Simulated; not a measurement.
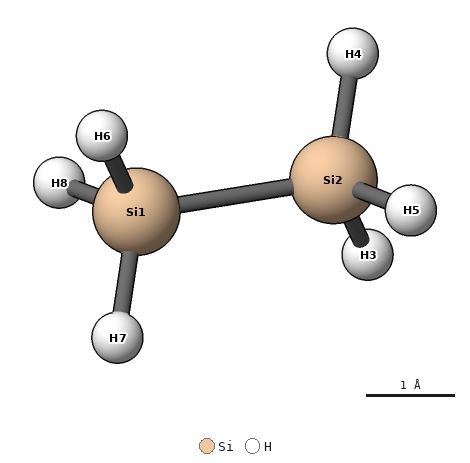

The structure as given in the input (ball-and-stick view, seen at a tilt; atoms are numbered from 1 in the order of the input). Bond lengths as drawn: H–Si 1.51 Å and Si–Si 2.35 Å.

# Si2H6: molecular dynamics (part 1 of 2)

Si2H6, computed with RKS PBE-D4/def2-SVP.

One setting was made poor on purpose. It belongs to a series of runs on one base structure; here: dynamics from the start. Figures and captions count atoms from 1; the log counts them from 0 in places.

**Input**
```yaml
crystal:
  periodic: [false, false, false]
  atoms:
    - { symbol: Si, position_ang: [0.00013, -6.6e-05, -0.065645] }
    - { symbol: Si, position_ang: [0.000232, 8.7e-05, 2.286662] }
    - { symbol: H, position_ang: [-1.396827, -0.219997, 2.806489] }
    - { symbol: H, position_ang: [0.889097, -1.09966, 2.807168] }
    - { symbol: H, position_ang: [0.508008, 1.319758, 2.807312] }
    - { symbol: H, position_ang: [1.399729, 0.202533, -0.58573] }
    - { symbol: H, position_ang: [-0.874942, 1.110617, -0.586266] }
    - { symbol: H, position_ang: [-0.524026, -1.313272, -0.586391] }
basis:
  gaussian: { orbitals: def2-SVP }
hamiltonian:
  xc: pbe
  dispersion: d4
md:
  timestep: 2.0
  n_steps: 40
  ensemble: nvt_langevin
  temperature: 300.0
  initial_velocities: maxwell_boltzmann
  seed: 588394
  friction: 0.02
```

Run on 1 thread of Arm Neoverse V1, 24 GiB of memory available, shared host.

Launched with:
```bash
dft run input.yaml --threads 1 --pin off --max-ram 2048MiB --backend cpu --events-out ev --progress --plain --runs-dir out
```

**Log**
```
Engine: dft, aarch64-unknown-linux-gnu
Functional definition: PBE
  parameter kappa = 0.804
  parameter beta = 0.06672455060314922
  exchange = pbe_x(kappa = kappa, mu = beta*pi^2/3)
  correlation = pbe_c(beta = beta)
740 factors; their error is unknown
mean field evaluation 1: about -15838.0260 eV, gradient 1.4e1 eV
mean field evaluation 2: about -15838.7798 eV, gradient 5.3e0 eV
mean field evaluation 4: about -15838.9111 eV, gradient 5.6e-2 eV
mean field evaluation 8: about -15838.8434 eV, gradient 2.7e-4 eV
mean field -15838.84342557 eV, -582.0667599360 hartree, gradient 4.7e-5 eV, S^2 0.000000; 0 other end points of the search recorded, 0 dependent functions left out
the calculation of the forces begins
reference -15838.84345928 eV, -582.0667611748 hartree; 17, 17 occupied and 49, 49 virtual orbitals, 740 factors
md step     0: t =     0.00 fs  T =   262.5 K  F+E_penalty+E_count = -15838.97270774 eV  E_kin = 0.271446 eV  (19 SCF iters)
these checks for a lower state are left out or cut short: starts, cluster_reference, orbital_swaps, neighbouring_geometries, increment
740 factors; their error is unknown
mean field evaluation 16: about -15838.8044 eV, gradient 3.0e-4 eV
mean field -15838.80444024 eV, -582.0653272515 hartree, gradient 8.0e-6 eV, S^2 0.000000; 0 other end points of the search recorded, 0 dependent functions left out
[... from here on the field's lines of each further geometry are left out, up to the last ...]
md step     1: t =     2.00 fs  T =   195.7 K  F+E_penalty+E_count = -15838.93379290 eV  E_kin = 0.202384 eV  (24 SCF iters, 5 dispersion substeps)
md step     2: t =     4.00 fs  T =   158.0 K  F+E_penalty+E_count = -15838.88583104 eV  E_kin = 0.163399 eV  (24 SCF iters, 5 dispersion substeps)
md step     3: t =     6.00 fs  T =   130.7 K  F+E_penalty+E_count = -15838.85555199 eV  E_kin = 0.135113 eV  (24 SCF iters, 5 dispersion substeps)
md step     4: t =     8.00 fs  T =   116.6 K  F+E_penalty+E_count = -15838.81540231 eV  E_kin = 0.120623 eV  (24 SCF iters, 5 dispersion substeps)
md step     5: t =    10.00 fs  T =   114.0 K  F+E_penalty+E_count = -15838.79346576 eV  E_kin = 0.117880 eV  (24 SCF iters, 5 dispersion substeps)
md step     6: t =    12.00 fs  T =   163.7 K  F+E_penalty+E_count = -15838.80260059 eV  E_kin = 0.169300 eV  (24 SCF iters, 5 dispersion substeps)
md step     7: t =    14.00 fs  T =   211.0 K  F+E_penalty+E_count = -15838.83282683 eV  E_kin = 0.218179 eV  (24 SCF iters, 5 dispersion substeps)
md step     8: t =    16.00 fs  T =   231.2 K  F+E_penalty+E_count = -15838.85688814 eV  E_kin = 0.239126 eV  (25 SCF iters, 5 dispersion substeps)
md step     9: t =    18.00 fs  T =   214.9 K  F+E_penalty+E_count = -15838.87100408 eV  E_kin = 0.222261 eV  (24 SCF iters, 5 dispersion substeps)
md step    10: t =    20.00 fs  T =   226.0 K  F+E_penalty+E_count = -15838.88821792 eV  E_kin = 0.233714 eV  (24 SCF iters, 5 dispersion substeps)
md step    11: t =    22.00 fs  T =   231.4 K  F+E_penalty+E_count = -15838.86533792 eV  E_kin = 0.239276 eV  (25 SCF iters, 5 dispersion substeps)
md step    12: t =    24.00 fs  T =   162.7 K  F+E_penalty+E_count = -15838.79098887 eV  E_kin = 0.168205 eV  (25 SCF iters, 5 dispersion substeps)
md step    13: t =    26.00 fs  T =   112.8 K  F+E_penalty+E_count = -15838.77051148 eV  E_kin = 0.116646 eV  (25 SCF iters, 5 dispersion substeps)
md step    14: t =    28.00 fs  T =   179.6 K  F+E_penalty+E_count = -15838.80676078 eV  E_kin = 0.185703 eV  (25 SCF iters, 5 dispersion substeps)
md step    15: t =    30.00 fs  T =   144.4 K  F+E_penalty+E_count = -15838.76061547 eV  E_kin = 0.149321 eV  (23 SCF iters, 5 dispersion substeps)
md step    16: t =    32.00 fs  T =   159.9 K  F+E_penalty+E_count = -15838.70784534 eV  E_kin = 0.165324 eV  (24 SCF iters, 5 dispersion substeps)
md step    17: t =    34.00 fs  T =   230.3 K  F+E_penalty+E_count = -15838.77987027 eV  E_kin = 0.238164 eV  (24 SCF iters, 5 dispersion substeps)
md step    18: t =    36.00 fs  T =   249.6 K  F+E_penalty+E_count = -15838.82825279 eV  E_kin = 0.258083 eV  (24 SCF iters, 5 dispersion substeps)
md step    19: t =    38.00 fs  T =   244.8 K  F+E_penalty+E_count = -15838.78482145 eV  E_kin = 0.253143 eV  (25 SCF iters, 5 dispersion substeps)
md step    20: t =    40.00 fs  T =   219.5 K  F+E_penalty+E_count = -15838.74388504 eV  E_kin = 0.226974 eV  (25 SCF iters, 5 dispersion substeps)
md step    21: t =    42.00 fs  T =   258.0 K  F+E_penalty+E_count = -15838.78904010 eV  E_kin = 0.266799 eV  (24 SCF iters, 5 dispersion substeps)
md step    22: t =    44.00 fs  T =   281.2 K  F+E_penalty+E_count = -15838.83881683 eV  E_kin = 0.290809 eV  (24 SCF iters, 5 dispersion substeps)
md step    23: t =    46.00 fs  T =   252.9 K  F+E_penalty+E_count = -15838.83111116 eV  E_kin = 0.261516 eV  (24 SCF iters, 5 dispersion substeps)
md step    24: t =    48.00 fs  T =   210.8 K  F+E_penalty+E_count = -15838.83777048 eV  E_kin = 0.217959 eV  (24 SCF iters, 5 dispersion substeps)
md step    25: t =    50.00 fs  T =   208.3 K  F+E_penalty+E_count = -15838.86531051 eV  E_kin = 0.215388 eV  (24 SCF iters, 5 dispersion substeps)
md step    26: t =    52.00 fs  T =   210.8 K  F+E_penalty+E_count = -15838.86720973 eV  E_kin = 0.217967 eV  (24 SCF iters, 5 dispersion substeps)
md step    27: t =    54.00 fs  T =   221.2 K  F+E_penalty+E_count = -15838.84307204 eV  E_kin = 0.228687 eV  (24 SCF iters, 5 dispersion substeps)
md step    28: t =    56.00 fs  T =   230.1 K  F+E_penalty+E_count = -15838.83051863 eV  E_kin = 0.237942 eV  (24 SCF iters, 5 dispersion substeps)
md step    29: t =    58.00 fs  T =   201.8 K  F+E_penalty+E_count = -15838.81887033 eV  E_kin = 0.208713 eV  (25 SCF iters, 5 dispersion substeps)
md step    30: t =    60.00 fs  T =   180.9 K  F+E_penalty+E_count = -15838.77606461 eV  E_kin = 0.187037 eV  (25 SCF iters, 5 dispersion substeps)
md step    31: t =    62.00 fs  T =   147.0 K  F+E_penalty+E_count = -15838.75216036 eV  E_kin = 0.151995 eV  (25 SCF iters, 5 dispersion substeps)
md step    32: t =    64.00 fs  T =   167.9 K  F+E_penalty+E_count = -15838.77968206 eV  E_kin = 0.173662 eV  (24 SCF iters, 5 dispersion substeps)
md step    33: t =    66.00 fs  T =   204.6 K  F+E_penalty+E_count = -15838.78889992 eV  E_kin = 0.211624 eV  (25 SCF iters, 5 dispersion substeps)
md step    34: t =    68.00 fs  T =   177.9 K  F+E_penalty+E_count = -15838.74462069 eV  E_kin = 0.183957 eV  (22 SCF iters, 5 dispersion substeps)
md step    35: t =    70.00 fs  T =   240.4 K  F+E_penalty+E_count = -15838.75349548 eV  E_kin = 0.248544 eV  (25 SCF iters, 5 dispersion substeps)
md step    36: t =    72.00 fs  T =   233.6 K  F+E_penalty+E_count = -15838.79855257 eV  E_kin = 0.241510 eV  (24 SCF iters, 5 dispersion substeps)
md step    37: t =    74.00 fs  T =   195.3 K  F+E_penalty+E_count = -15838.76796040 eV  E_kin = 0.201966 eV  (25 SCF iters, 5 dispersion substeps)
md step    38: t =    76.00 fs  T =   186.2 K  F+E_penalty+E_count = -15838.71648752 eV  E_kin = 0.192556 eV  (25 SCF iters, 5 dispersion substeps)
md step    39: t =    78.00 fs  T =   181.4 K  F+E_penalty+E_count = -15838.72135938 eV  E_kin = 0.187626 eV  (25 SCF iters, 5 dispersion substeps)
the calculation of the forces begins
reference -15838.62327859 eV, -582.0586696837 hartree; 17, 17 occupied and 49, 49 virtual orbitals, 740 factors
740 factors; their error is unknown
mean field -15838.62324492 eV, -582.0586684465 hartree, gradient 9.6e-6 eV, S^2 0.000000; 1 other end points of the search recorded, 0 dependent functions left out
the calculation of the forces begins
reference -15838.62327859 eV, -582.0586696837 hartree; 17, 17 occupied and 49, 49 virtual orbitals, 740 factors
md step    40: t =    80.00 fs  T =   214.3 K  F+E_penalty+E_count = -15838.75321208 eV  E_kin = 0.221554 eV  (23 SCF iters, 5 dispersion substeps)
```

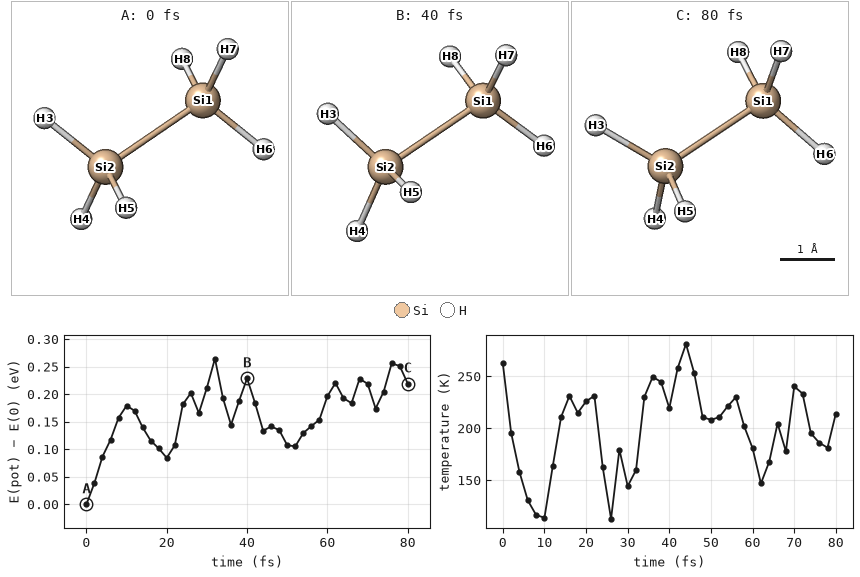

Frames of the molecular dynamics (ball-and-stick, seen at an oblique angle) above the curves, on which the letters mark them. The trajectory kept here has 41 frames over 80 fs. The temperature starts at 262 K, ranges from 113 to 281 K and averages 211 K over the second half. The potential energy ends 0.219 eV above its first value. After an unweighted best fit of the last frame on the first, the root-mean-square displacement is 0.12 Å, and H4 has moved furthest (0.21 Å).

```
Total energy: -15838.75324575 eV, -582.0634458887 hartree
Atom 0 at     0.195657     0.013522    -0.114264 Å, force    -0.565880     0.882459     0.378702 eV/Å
Atom 1 at     0.068340    -0.159936     2.230843 Å, force    -0.170916    -0.158078     0.424258 eV/Å
Atom 2 at    -1.254646    -0.693328     2.880951 Å, force     0.798155     0.173296    -0.547299 eV/Å
Atom 3 at     1.261829    -1.029492     2.514781 Å, force    -0.097940    -0.251109     0.326341 eV/Å
Atom 4 at     0.384260     1.149175     2.916692 Å, force    -0.086380     0.022747    -0.150563 eV/Å
Atom 5 at     1.589246     0.581814    -0.472371 Å, force    -0.638739    -0.439086    -0.025450 eV/Å
Atom 6 at    -0.917426     1.004699    -0.448763 Å, force     0.401319    -0.063118    -0.207594 eV/Å
Atom 7 at    -0.261706    -1.274480    -0.723086 Å, force     0.360382    -0.167110    -0.198394 eV/Å
Dipole moment:     0.016667    -0.027844    -0.080605 e Å
```

**Trajectory as extended XYZ (Å, eV, eV/Å), 41 frames, from step=0 to step=40**
```
8
Properties=species:S:1:pos:R:3:forces:R:3 step=0 time_fs=0.0 energy=-15838.97271 temperature=262.5
Si    0.0001   -0.0001   -0.0656    0.0014   0.0006  -0.0104
Si    0.0002    0.0001    2.2867   -0.0013  -0.0007   0.0095
H    -1.3968   -0.2200    2.8065    0.0200   0.0037  -0.0014
H     0.8891   -1.0997    2.8072   -0.0132   0.0153  -0.0025
H     0.5080    1.3198    2.8073   -0.0068  -0.0190  -0.0029
H     1.3997    0.2025   -0.5857   -0.0199  -0.0022   0.0018
H    -0.8749    1.1106   -0.5863    0.0119  -0.0159   0.0027
H    -0.5240   -1.3133   -0.5864    0.0079   0.0182   0.0031
8
Properties=species:S:1:pos:R:3:forces:R:3 step=1 time_fs=2.0 energy=-15838.93379 temperature=195.7
Si    0.0047   -0.0024   -0.0646   -1.0252   0.1675   0.1120
Si   -0.0002   -0.0010    2.2824    0.2912   0.0777   0.1666
H    -1.3865   -0.2180    2.7906   -0.1954  -0.1744   0.0849
H     0.9494   -1.0568    2.8125   -0.1859   0.0294  -0.0599
H     0.4523    1.3131    2.8688    0.0375   0.0227  -0.1386
H     1.3652    0.2273   -0.5465    0.7382   0.0263  -0.3344
H    -0.8807    1.1266   -0.5929    0.1946  -0.2691   0.1393
H    -0.5577   -1.3121   -0.5781    0.1452   0.1198   0.0302
8
Properties=species:S:1:pos:R:3:forces:R:3 step=2 time_fs=4.0 energy=-15838.88583 temperature=158.0
Si    0.0092   -0.0055   -0.0633   -1.2432   0.2919   0.1227
Si    0.0016   -0.0018    2.2783    0.3767   0.0883   0.5087
H    -1.3909   -0.2236    2.7859   -0.0869  -0.2675   0.0446
H     1.0055   -1.0247    2.8228   -0.4173   0.1364  -0.1606
H     0.4059    1.3128    2.9194    0.0432  -0.0449  -0.2939
H     1.3612    0.2679   -0.5252    0.8679  -0.0329  -0.4207
H    -0.8808    1.1230   -0.5910    0.1998  -0.2710   0.1716
H    -0.5877   -1.3007   -0.5774    0.2597   0.0998   0.0276
8
Properties=species:S:1:pos:R:3:forces:R:3 step=3 time_fs=6.0 energy=-15838.85555 temperature=130.7
Si    0.0115   -0.0080   -0.0621   -0.5506   0.5572   0.0445
Si    0.0058   -0.0014    2.2745    0.3156   0.0387   0.8824
H    -1.3993   -0.2404    2.7885    0.1646  -0.2858  -0.0561
H     1.0519   -0.9998    2.8341   -0.6155   0.2386  -0.2650
H     0.3714    1.3125    2.9595    0.0373  -0.1124  -0.4249
H     1.3859    0.3183   -0.5242    0.3080  -0.2231  -0.2532
H    -0.8794    1.1018   -0.5864    0.0691  -0.0737   0.1236
H    -0.6053   -1.2780   -0.5751    0.2715  -0.1395  -0.0514
8
Properties=species:S:1:pos:R:3:forces:R:3 step=4 time_fs=8.0 energy=-15838.81540 temperature=116.6
Si    0.0141   -0.0089   -0.0612    0.2570   0.6636   0.0298
Si    0.0106    0.0001    2.2710    0.1305   0.0451   1.0747
H    -1.4024   -0.2714    2.7895    0.3673  -0.2602  -0.1390
H     1.0816   -0.9663    2.8363   -0.6206   0.1840  -0.2707
H     0.3409    1.3133    2.9819    0.0326  -0.1187  -0.4892
H     1.4164    0.3571   -0.5333   -0.2728  -0.4048  -0.0731
H    -0.8804    1.0707   -0.5716   -0.1520   0.2698  -0.0064
H    -0.6173   -1.2568   -0.5730    0.2579  -0.3787  -0.1262
8
Properties=species:S:1:pos:R:3:forces:R:3 step=5 time_fs=10.0 energy=-15838.79347 temperature=114.0
Si    0.0195   -0.0075   -0.0592    0.5967   0.5192  -0.0876
Si    0.0157    0.0023    2.2674   -0.2296   0.1662   1.0032
H    -1.3948   -0.3108    2.7857    0.4401  -0.2204  -0.1765
H     1.0855   -0.9260    2.8205   -0.3261  -0.0893  -0.1159
H     0.3114    1.3130    2.9880    0.0457  -0.0399  -0.4749
H     1.4387    0.3825   -0.5418   -0.6018  -0.5066   0.0280
H    -0.8852    1.0506   -0.5554   -0.2812   0.4888  -0.0974
H    -0.6289   -1.2510   -0.5804    0.3561  -0.3181  -0.0789
8
Properties=species:S:1:pos:R:3:forces:R:3 step=6 time_fs=12.0 energy=-15838.80260 temperature=163.7
Si    0.0282   -0.0035   -0.0572    0.3625   0.2536  -0.3040
Si    0.0207    0.0044    2.2636   -0.5171   0.3224   0.7082
H    -1.3683   -0.3633    2.7695    0.2752  -0.1915  -0.1149
H     1.0783   -0.8882    2.8011    0.1315  -0.4478   0.1018
H     0.2875    1.3117    2.9787    0.0506   0.1068  -0.3877
H     1.4467    0.3882   -0.5414   -0.6163  -0.4926   0.0182
H    -0.8931    1.0492   -0.5454   -0.2174   0.4535  -0.0911
H    -0.6338   -1.2610   -0.5964    0.5312  -0.0044   0.0695
8
Properties=species:S:1:pos:R:3:forces:R:3 step=7 time_fs=14.0 energy=-15838.83283 temperature=211.0
Si    0.0385    0.0017   -0.0551   -0.2040  -0.0017  -0.4833
Si    0.0259    0.0046    2.2596   -0.6134   0.3582   0.4158
H    -1.3337   -0.4286    2.7474    0.0407  -0.1457  -0.0212
H     1.0732   -0.8652    2.7928    0.4935  -0.6674   0.2505
H     0.2715    1.3163    2.9492    0.0298   0.2419  -0.2545
H     1.4380    0.3639   -0.5443   -0.3377  -0.3412  -0.0735
H    -0.9047    1.0621   -0.5304   -0.0292   0.2559  -0.0402
H    -0.6193   -1.2777   -0.6116    0.6203   0.2999   0.2064
8
Properties=species:S:1:pos:R:3:forces:R:3 step=8 time_fs=16.0 energy=-15838.85689 temperature=231.2
Si    0.0481    0.0070   -0.0520   -0.8845  -0.0600  -0.5764
Si    0.0300    0.0041    2.2567   -0.5873   0.3709   0.2148
H    -1.3013   -0.5007    2.7208   -0.1489  -0.0518   0.0625
H     1.0633   -0.8632    2.7877    0.7410  -0.7518   0.3446
H     0.2700    1.3320    2.9090   -0.0336   0.2293  -0.1464
H     1.4193    0.3225   -0.5579    0.1010  -0.1207  -0.2012
H    -0.9217    1.0875   -0.5078    0.2491  -0.0557   0.0310
H    -0.5871   -1.2879   -0.6215    0.5631   0.4398   0.2710
8
Properties=species:S:1:pos:R:3:forces:R:3 step=9 time_fs=18.0 energy=-15838.87100 temperature=214.9
Si    0.0569    0.0128   -0.0487   -1.4501  -0.0827  -0.4802
Si    0.0319    0.0040    2.2552   -0.2645   0.0673   0.2389
H    -1.2794   -0.5681    2.6926   -0.2099   0.0763   0.1108
H     1.0690   -0.8825    2.7897    0.5705  -0.4872   0.2435
H     0.2724    1.3505    2.8675   -0.0992   0.1587  -0.0447
H     1.3967    0.2747   -0.5757    0.6404   0.1066  -0.3654
H    -0.9280    1.1119   -0.4808    0.4109  -0.2483   0.0362
H    -0.5478   -1.2872   -0.6221    0.4020   0.4093   0.2609
8
Properties=species:S:1:pos:R:3:forces:R:3 step=10 time_fs=20.0 energy=-15838.88822 temperature=226.0
Si    0.0627    0.0213   -0.0446   -1.2611  -0.0990  -0.3878
Si    0.0332    0.0026    2.2550    0.2815  -0.4522   0.4695
H    -1.2703   -0.6206    2.6639   -0.1530   0.2047   0.1264
H     1.0953   -0.9167    2.8052    0.0475   0.0498  -0.0205
H     0.2691    1.3688    2.8317   -0.1474   0.0480   0.0359
H     1.3894    0.2368   -0.6114    0.7421   0.2258  -0.3448
H    -0.9168    1.1254   -0.4488    0.3339  -0.2065  -0.0520
H    -0.4992   -1.2803   -0.6093    0.1566   0.2295   0.1733
8
Properties=species:S:1:pos:R:3:forces:R:3 step=11 time_fs=22.0 energy=-15838.86534 temperature=231.4
Si    0.0654    0.0303   -0.0403   -0.2982  -0.0173  -0.4484
Si    0.0338   -0.0014    2.2558    0.8237  -0.7932   0.6823
H    -1.2678   -0.6594    2.6285   -0.1112   0.2871   0.1601
H     1.1271   -0.9532    2.8252   -0.4547   0.5353  -0.2594
H     0.2615    1.3884    2.8014   -0.1940  -0.1359   0.0803
H     1.4034    0.2160   -0.6663    0.2535   0.2437  -0.0467
H    -0.8984    1.1336   -0.4130    0.1190  -0.0481  -0.1851
H    -0.4416   -1.2730   -0.5858   -0.1382  -0.0718   0.0168
8
Properties=species:S:1:pos:R:3:forces:R:3 step=12 time_fs=24.0 energy=-15838.79099 temperature=162.7
Si    0.0695    0.0375   -0.0373    0.4737  -0.0984  -0.4301
Si    0.0350   -0.0069    2.2586    1.2184  -1.0009   0.6490
H    -1.2659   -0.6763    2.5940   -0.1677   0.2646   0.2204
H     1.1554   -0.9800    2.8337   -0.7669   0.8227  -0.3677
H     0.2431    1.3966    2.7699   -0.1820  -0.1447   0.1844
H     1.4098    0.2009   -0.7174   -0.0532   0.2805   0.1837
H    -0.8790    1.1322   -0.3827   -0.1593   0.1849  -0.3264
H    -0.3897   -1.2740   -0.5577   -0.3631  -0.3087  -0.1133
8
Properties=species:S:1:pos:R:3:forces:R:3 step=13 time_fs=26.0 energy=-15838.77051 temperature=112.8
Si    0.0743    0.0425   -0.0361    0.6137  -0.3846  -0.3968
Si    0.0375   -0.0140    2.2621    1.1792  -0.8233   0.4726
H    -1.2719   -0.6736    2.5722   -0.1820   0.2203   0.2411
H     1.1557   -0.9775    2.8312   -0.7162   0.7785  -0.2910
H     0.2165    1.4055    2.7401   -0.1449  -0.1724   0.2563
H     1.3978    0.1893   -0.7532   -0.0294   0.3316   0.2303
H    -0.8722    1.1304   -0.3667   -0.3001   0.2751  -0.3906
H    -0.3584   -1.2930   -0.5298   -0.4202  -0.2253  -0.1219
```

Timing: the PBE-D4/def2-SVP dynamics run behind this (8 atoms in its input) took 57 s of wall time on one thread of Arm Neoverse V1. The machine was shared, and the program was a development build.
